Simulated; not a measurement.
Geometry relaxation of TiCl₄

System: TiCl₄, SMILES [Cl][Ti]([Cl])([Cl])[Cl].
Method: HF/6-31G*, RHF.

The geometry comes from this level: PBE0-D4/def2-TZVP. Figures and captions count atoms from 1; the log counts them from 0 in places.

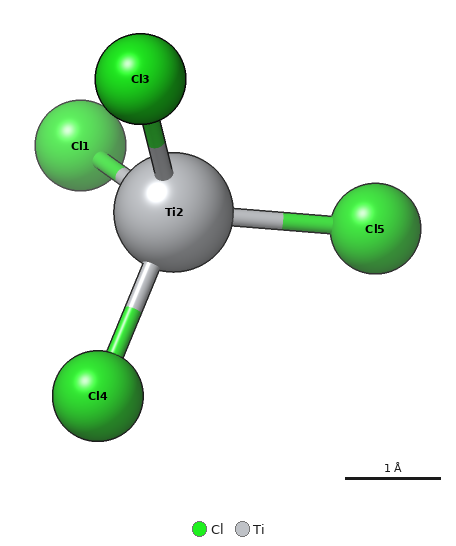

*The input geometry (ball-and-stick view, seen at a tilt; atoms are numbered from 1 in the order of the input). Sticks mark near contacts.*

Bond lengths as drawn: Cl–Ti 2.16 Å.

**Results in brief**

- outcome: converged
- total energy: −2686.501903 hartree
- basis functions: 112
- largest force: 0.001 eV/Å
- SCF solution under orbital rotations: stable
- HOMO: −13.03 eV
- LUMO: −0.29 eV
- dipole moment: 0.00 D
- hardware: 1 thread of Arm Neoverse V2, 24 GiB of memory available, shared host
- wall time: 18 s
- peak memory: 0.28 GiB

**Input**
```yaml
crystal:
  periodic: [false, false, false]
  atoms:
    - {symbol: Cl, position_ang: [-1.024380, -0.069130, 1.902540]}
    - {symbol: Ti, position_ang: [-0.000000, 0.000000, 0.000000]}
    - {symbol: Cl, position_ang: [1.750310, -1.266570, 0.077530]}
    - {symbol: Cl, position_ang: [-1.326110, -0.697940, -1.558240]}
    - {symbol: Cl, position_ang: [0.600180, 2.033630, -0.421830]}
basis:
  gaussian:
    orbitals: "6-31G*"
hamiltonian:
  xc: hf
relax:
  f_tol: 0.002
output: {orbitals: {seedname: orbitals}}
```

Launch command:
```bash
dft run in.yaml --threads 1 --pin off --max-ram 3480MiB --events-out events.jsonl --progress --plain --runs-dir runs
```

**Log**
```
The last accepted step is kept in runs//last_step.txt (removed where the run ends without a failure and the disk answers)
Functional definition: HF
  name "HF"
  exchange = exact_x
  correlation = 0
1163 factors; integrals over basis functions are off by at most 2.5e-4 eV
mean field evaluation 1: about -73095.3537 eV, gradient 4.8e1 eV
mean field evaluation 2: about -73095.4052 eV, gradient 4.8e1 eV
mean field evaluation 4: about -73103.1017 eV, gradient 1.1e1 eV
mean field evaluation 8: about -73103.4359 eV, gradient 1.7e-1 eV
mean field -73103.43640872 eV, -2686.5017367315 hartree, gradient 1.3e-5 eV, S^2 0.000000; 0 other end points of the search recorded, 0 dependent functions left out
the calculation of the forces begins
reference -73103.43640872 eV, -2686.5017367315 hartree; 45, 45 occupied and 67, 67 virtual orbitals, 1163 factors
relax step   1: F+E_penalty+E_count = -73103.43640872 eV  Δ(F+E_penalty+E_count) = +0.000e0 eV  max|allowed force component| = 2.108e-1 eV/Å  Δτ_max = 0.0000 Å  (38 SCF iters, accepted)
these checks for a lower state are left out or cut short: starts, cluster_reference, orbital_swaps, neighbouring_geometries, increment
1163 factors; integrals over basis functions are off by at most 2.5e-4 eV
mean field evaluation 16: about -73103.4403 eV, gradient 4.0e-1 eV
mean field -73103.44081278 eV, -2686.5018985776 hartree, gradient 3.1e-5 eV, S^2 0.000000; 0 other end points of the search recorded, 0 dependent functions left out
the calculation of the forces begins
reference -73103.44081278 eV, -2686.5018985776 hartree; 45, 45 occupied and 67, 67 virtual orbitals, 1163 factors
relax step   2: F+E_penalty+E_count = -73103.44081278 eV  Δ(F+E_penalty+E_count) = -4.404e-3 eV  max|allowed force component| = 3.422e-2 eV/Å  Δτ_max = 0.0118 Å  (38 SCF iters, accepted)
these checks for a lower state are left out or cut short: starts, cluster_reference, orbital_swaps, neighbouring_geometries, increment
1163 factors; integrals over basis functions are off by at most 2.5e-4 eV
mean field -73103.44093558 eV, -2686.5019030905 hartree, gradient 1.9e-5 eV, S^2 0.000000; 0 other end points of the search recorded, 0 dependent functions left out
the calculation of the forces begins
reference -73103.44093558 eV, -2686.5019030905 hartree; 45, 45 occupied and 67, 67 virtual orbitals, 1163 factors
relax step   3: F+E_penalty+E_count = -73103.44093558 eV  Δ(F+E_penalty+E_count) = -1.228e-4 eV  max|allowed force component| = 1.344e-3 eV/Å  Δτ_max = 0.0018 Å  (29 SCF iters, accepted)
1163 factors; integrals over basis functions are off by at most 2.5e-4 eV
mean field evaluation 32: about -73095.2409 eV, gradient 4.9e1 eV
```

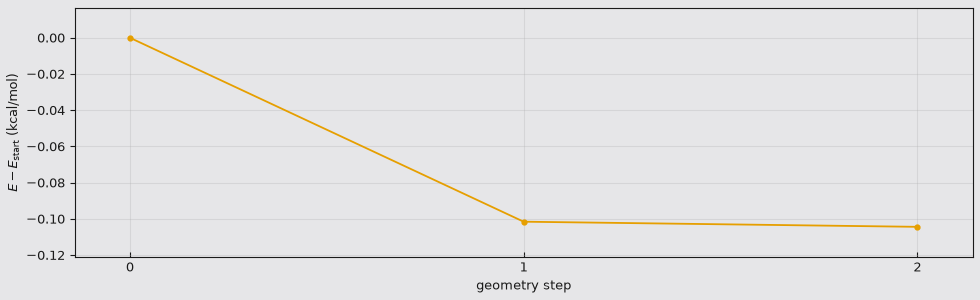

*Progress of the relaxation, step by step (the first geometry is step 0 here and step 1 in the log).*

The largest moves after the best rigid fit, 0.010 Å, are those of Cl1, Cl3, Cl4 and Cl5. Ti stays in place. Distances before and after: Cl1–Ti2 2.162 → 2.172 Å. After 2 geometry steps the energy has fallen by 0.10 kcal/mol. Largest force component: 0.21 eV/Å at the start, 0.0013 eV/Å at the end. (Atoms are counted from 1 in the order of the input.)

```
mean field -73103.44093558 eV, -2686.5019030905 hartree, gradient 1.9e-5 eV, S^2 0.000000; 1 other end points of the search recorded, 0 dependent functions left out
the calculation of the forces begins
reference -73103.44093558 eV, -2686.5019030905 hartree; 45, 45 occupied and 67, 67 virtual orbitals, 1163 factors
Total energy: -73103.44093558 eV, -2686.5019030905 hartree
Atom 0 at    -1.029163    -0.069452     1.911420 Å, force    -0.000677    -0.000045     0.001257 eV/Å
Atom 1 at     0.000000    -0.000001     0.000001 Å, force     0.000001    -0.000001     0.000002 eV/Å
Atom 2 at     1.758481    -1.272482     0.077890 Å, force     0.001157    -0.000837     0.000051 eV/Å
Atom 3 at    -1.332298    -0.701196    -1.565512 Å, force    -0.000876    -0.000461    -0.001030 eV/Å
Atom 4 at     0.602980     2.043119    -0.423799 Å, force     0.000396     0.001344    -0.000279 eV/Å
Dipole moment:    -0.000000     0.000000    -0.000000 e Å
```

**Trajectory as extended XYZ (Å, eV, eV/Å), 3 frames, from step=1 to step=3**
```
5
Properties=species:S:1:pos:R:3:forces:R:3 step=1 energy=-73103.43641
Cl   -1.0244   -0.0691    1.9025   -0.1062  -0.0072   0.1973
Ti    0.0000    0.0000    0.0000    0.0000   0.0000   0.0000
Cl    1.7503   -1.2666    0.0775    0.1815  -0.1313   0.0080
Cl   -1.3261   -0.6979   -1.5582   -0.1375  -0.0724  -0.1616
Cl    0.6002    2.0336   -0.4218    0.0622   0.2108  -0.0437
5
Properties=species:S:1:pos:R:3:forces:R:3 step=2 energy=-73103.44081
Cl   -1.0300   -0.0695    1.9130    0.0172   0.0012  -0.0320
Ti    0.0000    0.0000    0.0000    0.0000   0.0000   0.0000
Cl    1.7599   -1.2735    0.0780   -0.0295   0.0213  -0.0013
Cl   -1.3334   -0.7018   -1.5668    0.0223   0.0117   0.0262
Cl    0.6035    2.0448   -0.4241   -0.0101  -0.0342   0.0071
5
Properties=species:S:1:pos:R:3:forces:R:3 step=3 energy=-73103.44094
Cl   -1.0292   -0.0695    1.9114   -0.0007   0.0000   0.0013
Ti    0.0000    0.0000    0.0000    0.0000   0.0000   0.0000
Cl    1.7585   -1.2725    0.0779    0.0012  -0.0008   0.0001
Cl   -1.3323   -0.7012   -1.5655   -0.0009  -0.0005  -0.0010
Cl    0.6030    2.0431   -0.4238    0.0004   0.0013  -0.0003
```

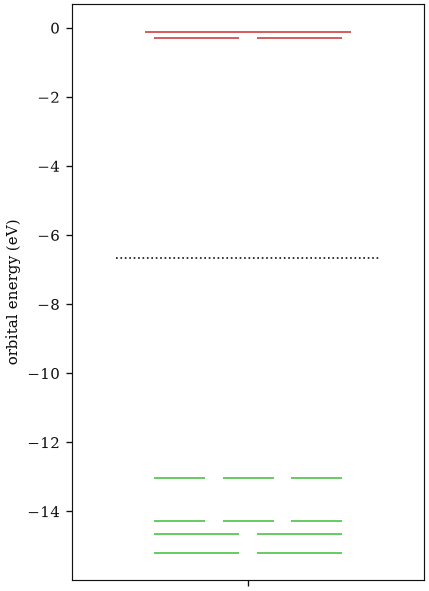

*Orbital energies near the frontier; the dotted line parts filled from empty levels, and levels within 0.02 eV of each other stand side by side.*

Highest filled −13.03 eV, lowest empty −0.29 eV, 12.74 eV apart.
